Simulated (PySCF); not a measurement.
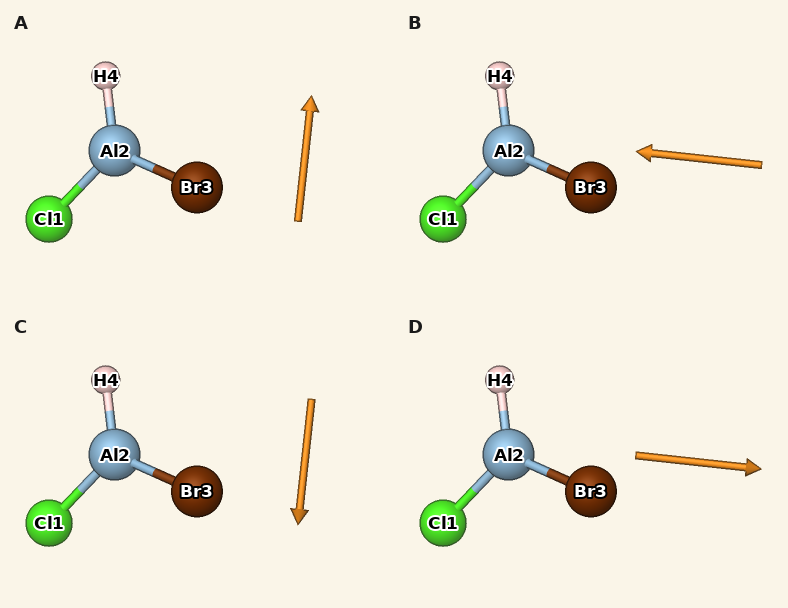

The same molecule four times, each with an arrow. Computed geometry: PBE0-D3(BJ)/def2-SVP optimisation. No frequency run is at hand to confirm it as a minimum. Method: B3LYP/pcJ-1 (pcSseg-1 on Br), gas phase (PySCF 2.14.0).

> Which arrow points along the dipole moment, from the negative to the positive end?

A. The dipole moment is 1.21 D; it points from the side of Cl1 to the side of H4 (the outermost atoms at the two ends).

The PySCF run behind this (4 atoms in its input) took 5.2 s of wall time on one thread (processor not recorded).
